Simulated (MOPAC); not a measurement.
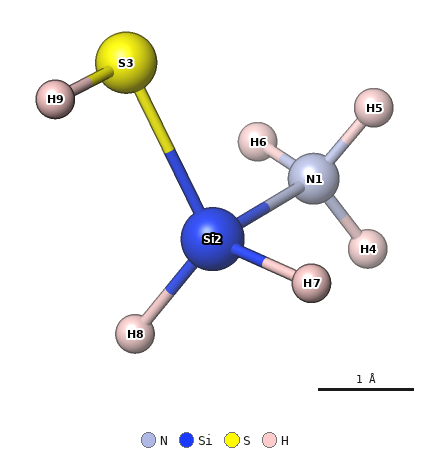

**Figure 1.** The starting structure (ball-and-stick view, seen at a tilt; atoms are numbered from 1 in the order of the input). Bond lengths as drawn: H–N 1.02 Å, H–S 1.32 Å, H–Si 1.45 Å, N–Si 1.93 Å and S–Si 2.12 Å.

Geometry relaxation of SiNH₆S (charge +1)

- system: SiNH₆S, charge +1, SMILES [NH3+][SiH2]S
- method: PM6-D3H4, closed shell, dispersion D3H4 (MOPAC 23.2.5)

The geometry comes from this level: GFN2-xTB.

**The input (calc.py)**
```python
from ase.calculators.mopac import MOPAC
from ase.optimize import BFGS
from ase import Atoms

atoms = Atoms(
    ['N', 'Si', 'S', 'H', 'H', 'H', 'H', 'H', 'H'],
    positions=[
        [-0.502730, 0.884910, -0.719410],
        [0.103370, -0.784330, 0.030640],
        [0.987140, 0.046230, 1.765330],
        [-0.985150, 0.760000, -1.611420],
        [0.279850, 1.524020, -0.878820],
        [-1.147040, 1.363230, -0.084930],
        [0.997980, -1.241660, -1.016740],
        [-1.159490, -1.480010, 0.195700],
        [1.426070, -1.072390, 2.319650],
    ],
)
mopac = MOPAC(label="job", method="PM6-D3H4", task="1SCF GRADIENTS AUX(PRECISION=9) THREADS=1", charge=1)
atoms.calc = mopac
opt = BFGS(atoms, trajectory="opt.traj")
done = opt.run(fmax=0.05, steps=80)
print("converged:", done)
epot = atoms.get_potential_energy()
print("E =", round(epot, 6), "eV")
print("forces (eV/A):")
for sym, f in zip(atoms.get_chemical_symbols(), atoms.get_forces()):
    print(f"{sym:2s} {f[0]:10.5f} {f[1]:10.5f} {f[2]:10.5f}")
print("dipole (e A):", atoms.get_dipole_moment().round(4))
print("final positions (A):")
for atom in atoms:
    print(f"{atom.symbol:2s} {atom.x:11.6f} {atom.y:11.6f} {atom.z:11.6f}")
```

Run on 1 thread of Arm Neoverse N1, 90 GiB of memory available, shared host.

Launch command:
```bash
export ASE_MOPAC_COMMAND="mopac PREFIX.mop > /dev/null 2>&1"
python calc.py
```

**Output**
```
Step          Energy          fmax
BFGS:    0         6.097651        1.312089
BFGS:    1         6.017892        0.673379
BFGS:    2         5.993236        0.353616
BFGS:    3         5.987732        0.258056
BFGS:    4         5.983386        0.139679
BFGS:    5         5.980744        0.159878
BFGS:    6         5.977737        0.149063
BFGS:    7         5.975081        0.144115
BFGS:    8         5.972952        0.184117
BFGS:    9         5.971731        0.136832
BFGS:   10         5.971173        0.071684
BFGS:   11         5.970946        0.058752
BFGS:   12         5.970832        0.037857
converged: True
E = 5.970832 eV
forces (eV/A):
N    -0.00412    0.00100   -0.00712
Si   -0.00440    0.03175   -0.00170
S     0.01731    0.00729    0.03287
H     0.00199   -0.00489    0.00272
H    -0.00708   -0.01228   -0.00593
H     0.00065   -0.01135   -0.01032
H    -0.00154    0.00305   -0.01381
H    -0.01141    0.00228   -0.00823
H     0.00861   -0.01684    0.01152
dipole (e A): [-0.5752  0.2911 -0.9675]
final positions (A):
N    -0.510635    0.915885   -0.727404
Si    0.099624   -0.775427    0.025639
S     0.986523    0.019481    1.759605
H    -1.008074    0.758958   -1.652932
H     0.301674    1.578678   -0.905457
H    -1.189731    1.410210   -0.075293
H     1.001659   -1.284459   -1.004725
H    -1.144149   -1.521491    0.201299
H     1.463109   -1.101834    2.379268
```

**Trajectory as extended XYZ (Å, eV, eV/Å), 13 frames, from step=0 to step=12**
```
9
Properties=species:S:1:pos:R:3:forces:R:3 step=0 energy=6.09765
N    -0.5027    0.8849   -0.7194    0.1861  -0.3366   0.2719
Si    0.1034   -0.7843    0.0306    0.1426   0.0308   0.2552
S     0.9871    0.0462    1.7653   -0.4300   0.7554  -0.6098
H    -0.9851    0.7600   -1.6114   -0.5712  -0.3246  -1.0939
H     0.2798    1.5240   -0.8788    1.0776   0.7109  -0.2344
H    -1.1470    1.3632   -0.0849   -0.8680   0.4891   0.8494
H     0.9980   -1.2417   -1.0167    0.1110  -0.1770  -0.0776
H    -1.1595   -1.4800    0.1957   -0.0945  -0.2005   0.0374
H     1.4261   -1.0724    2.3197    0.4465  -0.9475   0.6018
9
Properties=species:S:1:pos:R:3:forces:R:3 step=1 energy=6.01789
N    -0.5001    0.8801   -0.7155   -0.0250   0.1517  -0.0136
Si    0.1054   -0.7839    0.0343    0.0402  -0.0058   0.0691
S     0.9810    0.0570    1.7566   -0.0827   0.0695  -0.1312
H    -0.9933    0.7554   -1.6270   -0.2558  -0.2192  -0.5050
H     0.2952    1.5342   -0.8822    0.5663   0.3413  -0.1276
H    -1.1594    1.3702   -0.0728   -0.4548   0.2249   0.4421
H     0.9996   -1.2442   -1.0178    0.0804  -0.1608  -0.0187
H    -1.1608   -1.4829    0.1962   -0.0306  -0.1734   0.0438
H     1.4324   -1.0859    2.3282    0.1619  -0.2283   0.2412
9
Properties=species:S:1:pos:R:3:forces:R:3 step=2 energy=5.99324
N    -0.5004    0.8832   -0.7155   -0.0996   0.3190  -0.1156
Si    0.1066   -0.7840    0.0363   -0.0509   0.0343  -0.0833
S     0.9785    0.0597    1.7527    0.0719  -0.2001   0.0889
H    -1.0001    0.7498   -1.6405   -0.0346  -0.0904  -0.0810
H     0.3101    1.5432   -0.8855    0.1354   0.0869  -0.0550
H    -1.1714    1.3762   -0.0612   -0.1301   0.0561   0.0941
H     1.0016   -1.2482   -1.0184    0.0470  -0.1365   0.0264
H    -1.1617   -1.4872    0.1973    0.0212  -0.1394   0.0412
H     1.4369   -1.0926    2.3348    0.0397   0.0700   0.0842
9
Properties=species:S:1:pos:R:3:forces:R:3 step=3 energy=5.98773
N    -0.5021    0.8892   -0.7173   -0.0737   0.2316  -0.0866
Si    0.1059   -0.7833    0.0353   -0.0703   0.0732  -0.1099
S     0.9789    0.0572    1.7531    0.0711  -0.1962   0.0882
H    -1.0024    0.7469   -1.6452    0.0210  -0.0154   0.0343
H     0.3160    1.5470   -0.8873   -0.0191   0.0337  -0.0386
H    -1.1765    1.3787   -0.0568   -0.0281   0.0319  -0.0325
H     1.0029   -1.2515   -1.0181    0.0272  -0.1173   0.0387
H    -1.1615   -1.4907    0.1983    0.0386  -0.1160   0.0327
H     1.4388   -1.0934    2.3380    0.0333   0.0744   0.0737
9
Properties=species:S:1:pos:R:3:forces:R:3 step=4 energy=5.98339
N    -0.5047    0.8980   -0.7202   -0.0191   0.0626  -0.0221
Si    0.1040   -0.7810    0.0323   -0.0599   0.0901  -0.0884
S     0.9804    0.0518    1.7547    0.0283  -0.1213   0.0272
H    -1.0040    0.7444   -1.6485    0.0401   0.0613   0.0844
H     0.3204    1.5509   -0.8896   -0.1291   0.0255  -0.0323
H    -1.1814    1.3816   -0.0539    0.0351   0.0432  -0.1228
H     1.0045   -1.2567   -1.0170    0.0011  -0.0875   0.0454
H    -1.1606   -1.4959    0.1997    0.0524  -0.0818   0.0169
H     1.4413   -1.0932    2.3425    0.0510   0.0080   0.0918
9
Properties=species:S:1:pos:R:3:forces:R:3 step=5 energy=5.98074
N    -0.5065    0.9043   -0.7222    0.0177  -0.0508   0.0215
Si    0.1018   -0.7780    0.0290   -0.0290   0.0604  -0.0398
S     0.9817    0.0464    1.7560   -0.0094  -0.0543  -0.0262
H    -1.0043    0.7441   -1.6491    0.0251   0.0944   0.0643
H     0.3207    1.5540   -0.8917   -0.1497   0.0457  -0.0325
H    -1.1838    1.3843   -0.0544    0.0420   0.0665  -0.1387
H     1.0055   -1.2614   -1.0155   -0.0184  -0.0607   0.0448
H    -1.1590   -1.5006    0.2009    0.0572  -0.0523   0.0025
H     1.4439   -1.0931    2.3471    0.0644  -0.0489   0.1042
9
Properties=species:S:1:pos:R:3:forces:R:3 step=6 energy=5.97774
N    -0.5083    0.9107   -0.7242    0.0426  -0.1316   0.0500
Si    0.0988   -0.7736    0.0245    0.0207  -0.0142   0.0337
S     0.9831    0.0390    1.7570   -0.0372   0.0031  -0.0643
H    -1.0042    0.7456   -1.6488   -0.0080   0.1038   0.0068
H     0.3182    1.5586   -0.8947   -0.1248   0.0749  -0.0321
H    -1.1858    1.3889   -0.0577    0.0245   0.0912  -0.1150
H     1.0062   -1.2682   -1.0129   -0.0387  -0.0260   0.0380
H    -1.1560   -1.5071    0.2023    0.0559  -0.0155  -0.0150
H     1.4482   -1.0941    2.3545    0.0650  -0.0856   0.0978
9
Properties=species:S:1:pos:R:3:forces:R:3 step=7 energy=5.97508
N    -0.5094    0.9145   -0.7253    0.0387  -0.1299   0.0433
Si    0.0964   -0.7700    0.0210    0.0619  -0.0927   0.0913
S     0.9838    0.0318    1.7570   -0.0334   0.0181  -0.0546
H    -1.0043    0.7490   -1.6482   -0.0367   0.0825  -0.0490
H     0.3134    1.5643   -0.8982   -0.0718   0.0861  -0.0270
H    -1.1872    1.3949   -0.0630   -0.0005   0.0938  -0.0667
H     1.0060   -1.2749   -1.0096   -0.0480   0.0022   0.0245
H    -1.1521   -1.5134    0.2032    0.0445   0.0126  -0.0274
H     1.4533   -1.0961    2.3631    0.0454  -0.0728   0.0655
9
Properties=species:S:1:pos:R:3:forces:R:3 step=8 energy=5.97295
N    -0.5097    0.9157   -0.7257    0.0121  -0.0609   0.0094
Si    0.0956   -0.7688    0.0197    0.0751  -0.1291   0.1077
S     0.9841    0.0255    1.7564   -0.0034   0.0021  -0.0047
H    -1.0049    0.7534   -1.6484   -0.0457   0.0416  -0.0733
H     0.3078    1.5704   -0.9016   -0.0182   0.0672  -0.0168
H    -1.1882    1.4015   -0.0689   -0.0164   0.0674  -0.0180
H     1.0050   -1.2806   -1.0064   -0.0412   0.0160   0.0050
H    -1.1479   -1.5184    0.2035    0.0224   0.0233  -0.0306
H     1.4583   -1.0987    2.3713    0.0153  -0.0276   0.0212
9
Properties=species:S:1:pos:R:3:forces:R:3 step=9 energy=5.97173
N    -0.5097    0.9153   -0.7258   -0.0133   0.0104  -0.0219
Si    0.0965   -0.7706    0.0210    0.0551  -0.0974   0.0788
S     0.9843    0.0219    1.7561    0.0260  -0.0140   0.0440
H    -1.0059    0.7568   -1.6496   -0.0321   0.0073  -0.0558
H     0.3039    1.5751   -0.9037    0.0060   0.0300  -0.0071
H    -1.1888    1.4064   -0.0728   -0.0144   0.0278   0.0041
H     1.0036   -1.2834   -1.0045   -0.0233   0.0131  -0.0121
H    -1.1451   -1.5208    0.2031   -0.0005   0.0160  -0.0248
H     1.4613   -1.1006    2.3763   -0.0036   0.0068  -0.0053
9
Properties=species:S:1:pos:R:3:forces:R:3 step=10 energy=5.97117
N    -0.5098    0.9150   -0.7261   -0.0206   0.0356  -0.0298
Si    0.0979   -0.7732    0.0231    0.0250  -0.0360   0.0373
S     0.9849    0.0203    1.7568    0.0354  -0.0125   0.0611
H    -1.0070    0.7584   -1.6511   -0.0130  -0.0069  -0.0245
H     0.3023    1.5775   -0.9047    0.0046   0.0001  -0.0028
H    -1.1892    1.4090   -0.0745   -0.0049  -0.0008   0.0024
H     1.0025   -1.2843   -1.0040   -0.0079   0.0052  -0.0201
H    -1.1440   -1.5214    0.2024   -0.0138   0.0050  -0.0167
H     1.4625   -1.1013    2.3783   -0.0048   0.0104  -0.0068
9
Properties=species:S:1:pos:R:3:forces:R:3 step=11 energy=5.97095
N    -0.5102    0.9153   -0.7268   -0.0138   0.0227  -0.0202
Si    0.0990   -0.7749    0.0247    0.0046   0.0100   0.0101
S     0.9856    0.0198    1.7581    0.0286  -0.0013   0.0513
H    -1.0077    0.7589   -1.6522   -0.0018  -0.0074  -0.0044
H     0.3019    1.5784   -0.9051   -0.0033  -0.0117  -0.0035
H    -1.1895    1.4099   -0.0750    0.0006  -0.0111  -0.0058
H     1.0019   -1.2844   -1.0043   -0.0015   0.0017  -0.0193
H    -1.1439   -1.5214    0.2018   -0.0158   0.0005  -0.0113
H     1.4628   -1.1016    2.3788    0.0023  -0.0034   0.0031
9
Properties=species:S:1:pos:R:3:forces:R:3 step=12 energy=5.97083
N    -0.5106    0.9159   -0.7274   -0.0041   0.0010  -0.0071
Si    0.0996   -0.7754    0.0256   -0.0044   0.0317  -0.0017
S     0.9865    0.0195    1.7596    0.0173   0.0073   0.0329
H    -1.0081    0.7590   -1.6529    0.0020  -0.0049   0.0027
H     0.3017    1.5787   -0.9055   -0.0071  -0.0123  -0.0059
H    -1.1897    1.4102   -0.0753    0.0006  -0.0114  -0.0103
H     1.0017   -1.2845   -1.0047   -0.0015   0.0030  -0.0138
H    -1.1441   -1.5215    0.2013   -0.0114   0.0023  -0.0082
H     1.4631   -1.1018    2.3793    0.0086  -0.0168   0.0115
```

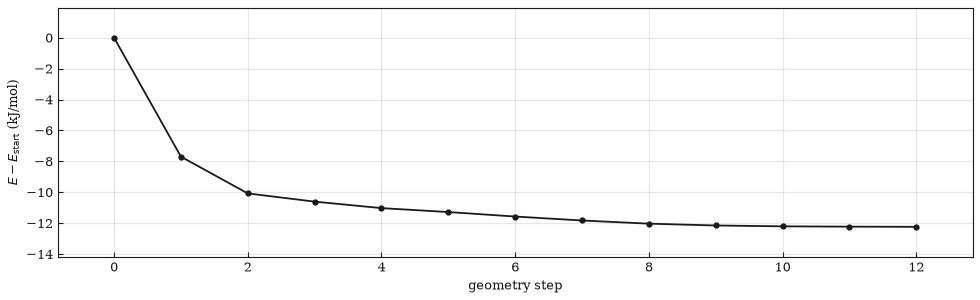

**Figure 2.** Progress of the relaxation, step by step (steps are counted from 0).

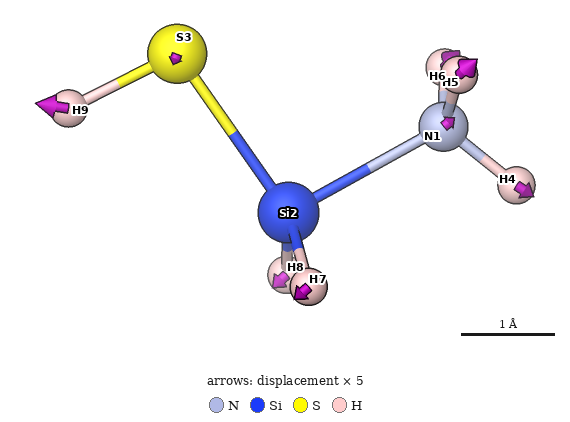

**Figure 3.** The starting structure with the displacements as pink arrows, magnified 5 times (ball-and-stick view, seen on its broad side). The two geometries are laid on each other by the best rigid fit. Over 12 geometry steps the energy falls by 12.2 kJ/mol. Largest force component: 1.1 eV/Å at the start, 0.033 eV/Å at the end. The atom that moves furthest after the best rigid fit is H9 (0.076 Å). Largest moves by element: H 0.076 Å, N 0.033 Å, S 0.027 Å, Si 0.011 Å. Among the contacts that change: S3–H9 1.323 → 1.367 Å, N1–H4 1.022 → 1.062 Å, N1–Si2 1.928 → 1.949 Å, Si2–S3 2.117 → 2.104 Å. Among the angles that change: Si2–S3–H9 98.6° → 102.2°, H7–Si2–H8 117.9° → 115.6°, N1–Si2–H7 100.7° → 102.9°. (Atoms are counted from 1 in the order of the input.)

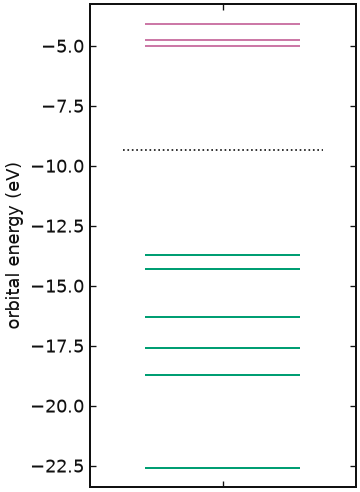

**Figure 4.** Orbital energies near the frontier; the dotted line parts filled from empty levels, and levels within 0.02 eV of each other stand side by side. Highest filled −13.72 eV, lowest empty −5.00 eV, 8.72 eV apart.

**Key numbers**

| quantity | value |
| --- | --- |
| outcome | converged |
| total energy | −18.483329 hartree |
| dispersion energy | −0.000893 hartree |
| heat of formation | 137.69 kcal/mol |
| basis functions | 28 |
| largest force | 0.038 eV/Å |
| HOMO | −13.72 eV |
| LUMO | −5.00 eV |
| wall time | 1.5 s |
| peak memory | 0.11 GiB |

MOPAC's energies along a path are heats of formation.
